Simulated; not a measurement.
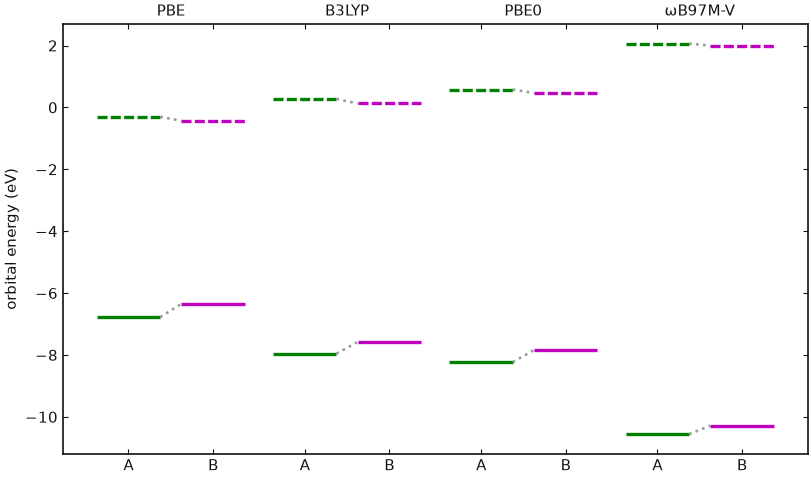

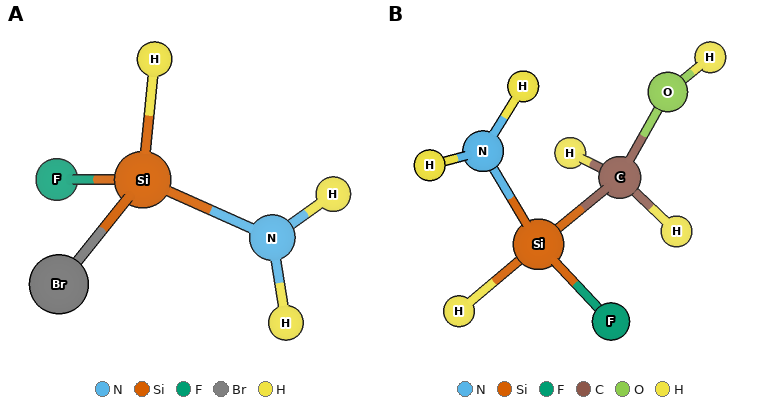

One change: A, SiNH₃BrF (SMILES N[Si@@H](F)Br), becomes B, CH₆FNOSi (SMILES N[Si@H](F)CO). Br on Si is replaced by CH₃O (bound through C). HOMO (solid) and LUMO (dashed) computed in def2-TZVPP at PBE0-D4/def2-TZVP geometries, both minima by their frequencies, gas phase. Empty levels above zero depend strongly on the basis.

Question: What does the change do to HOMO and LUMO?

Answer: PBE: the HOMO rises by 0.43 eV, the LUMO falls by 0.12 eV, and the separation goes from 6.47 to 5.92 eV. B3LYP: the HOMO rises by 0.38 eV, the LUMO falls by 0.15 eV, and the separation goes from 8.23 to 7.71 eV. PBE0: the HOMO rises by 0.39 eV, the LUMO falls by 0.11 eV, and the separation goes from 8.81 to 8.31 eV. ωB97M-V: the HOMO rises by 0.28 eV, the LUMO falls by 0.06 eV, and the separation goes from 12.62 to 12.28 eV.

Question: Do the functionals agree on the effect?

Answer: They agree on the direction for both levels; the HOMO shift lies between 0.28 and 0.43 eV and the LUMO shift between −0.15 and −0.06 eV, while the separations themselves differ by up to 6.4 eV between functionals.

Known limits of this run: one conformer of each flexible molecule.
